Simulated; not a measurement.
# Al$_{2}$FH$_{5}$NO$_{3}$···H$_{2}$O (doublet): what the fields show

```xyz
15

Al   -0.9537   -0.8375   -0.4617
O     0.3913   -0.4243   -1.4461
Al   -0.0990    1.2558   -1.7003
O    -1.8397    0.5915   -1.1154
O     0.1889    2.2041   -0.2454
F    -1.7685   -2.2556   -0.2452
H     0.5976   -0.6889    1.4082
N    -0.3210   -0.2352    1.2957
H     1.7147   -0.9131   -0.4345
O     2.1576   -1.1747    0.4098
H    -2.5279    1.1364   -0.7347
H     0.8144    2.9272   -0.2466
H    -0.8816   -0.3787    2.1267
H    -0.1251    0.7675    1.1636
H     2.6520   -1.9747    0.2254
```

The reactant side of a reaction path; geometry: PBE0-D4/def2-TZVP.

Method: UKS PBE0-D4/def2-TZVPP.

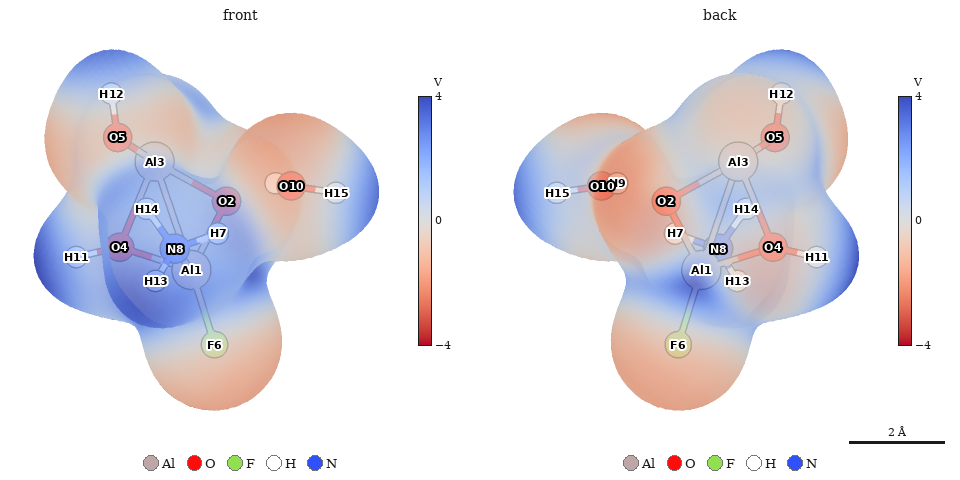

Figure 1. The molecular electrostatic potential painted on the density surface at 0.004 e/bohr³, seen from the front and from behind; the colour scale runs from red (negative) to blue (positive).

Q: Describe the electrostatic potential map.

A: The most negative region (about −2.0 V) lies over O2, the most positive (about +3.7 V) over Al1, H11 and H13. O2 is a likely acceptor of a hydrogen bond.

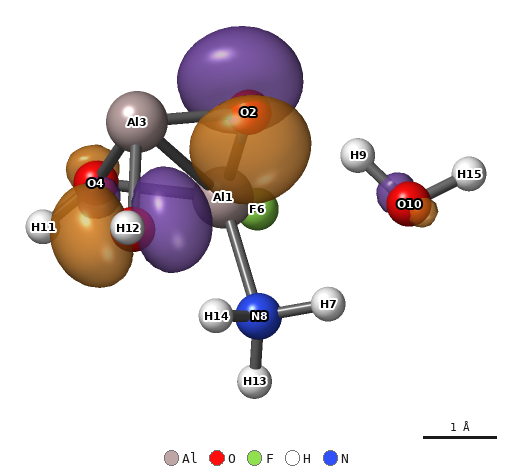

Figure 2. The HOMO−1 (α) at ±0.15 Å⁻³ᐟ² (orange and purple are the two phases), seen from one side.

Q: What is the character of this orbital?

A: It lies mainly on O2 (about 50 %) and O5 (about 30 %); largely a combination of lone pairs on O2 and O5. Its energy is −8.15 eV.

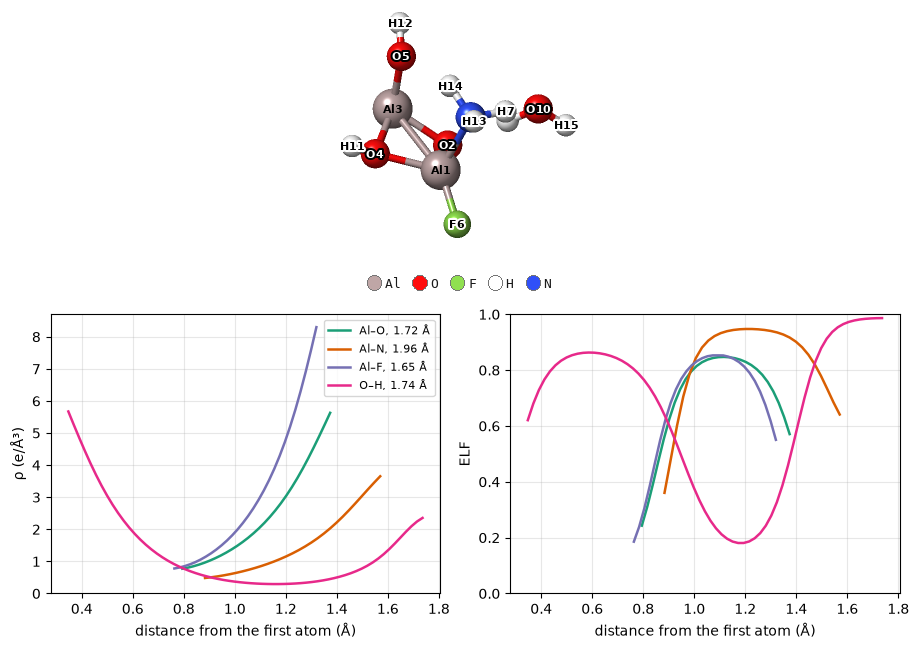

Figure 3. Total electron density and ELF along straight lines between neighbouring atoms. The curves leave out the atomic cores. The structure is drawn too.

Q: Compare the contacts.

A: Al–O (1.72 Å): ρ is about 0.9 e/Å³ halfway; the ELF peaks at about 0.85 in the valence shell of O, 0.6 Å from its nucleus, and is about 0.45 at the midpoint.
Al–N (1.96 Å): ρ at the midpoint is about 0.6 e/Å³; the ELF peaks at about 0.95 between the atoms: a shared but strongly polarised pair.
Al–F (1.65 Å): ρ at the midpoint is about 0.91 e/Å³; the ELF peaks at about 0.85 in the valence shell of F, 0.6 Å from its nucleus, and is about 0.40 at the midpoint.
O2···H9 (1.74 Å): the density falls to about 0.29 e/Å³ on the way; the ELF dips to about 0.20 between them; by its geometry a hydrogen bond between the two molecules, with no shared pair.

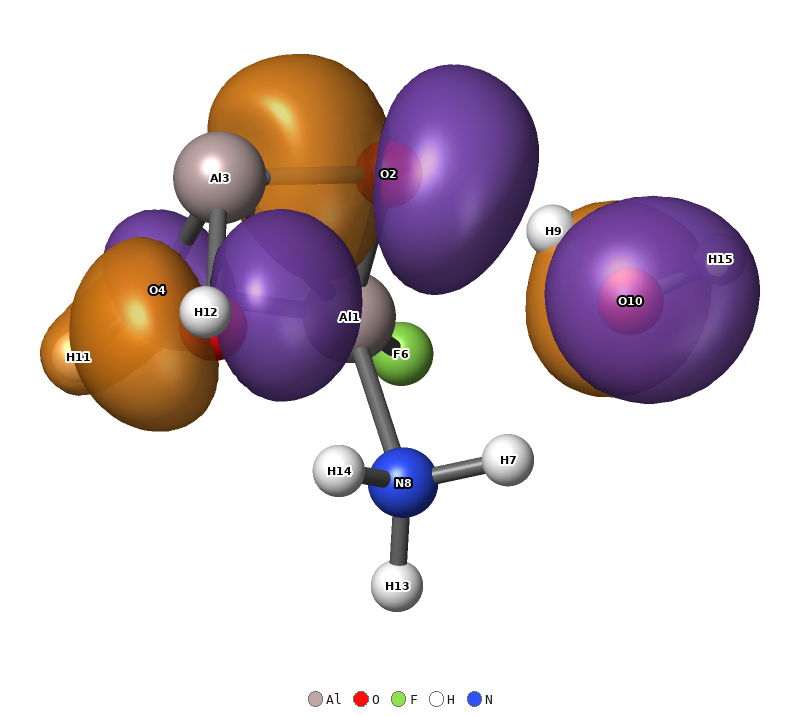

Figure 4. The HOMO−1 (β) at ±0.08 Å⁻³ᐟ² (orange and purple are the two phases), seen from one side.

Q: What is the character of this orbital?

A: It lies mainly on O2 (about 40 %), O10 (about 25 %), O5 (about 15 %) and Al3 (about 5 %); largely a combination of lone pairs on O2, O10 and O5. Its energy is −8.68 eV.

Time and hardware: the PBE0-D4/def2-TZVPP run behind this (15 atoms in its input) took 3 s on one NVIDIA H100 GPU, with 4 threads of AMD EPYC 7R13. Command: `dft run in.yaml --threads 4 --pin off --events-out ev --progress --plain --max-ram 46080MiB --backend cuda --devices 0, --max-vram 37GiB`. The host and GPU were shared, and the program was a development build.
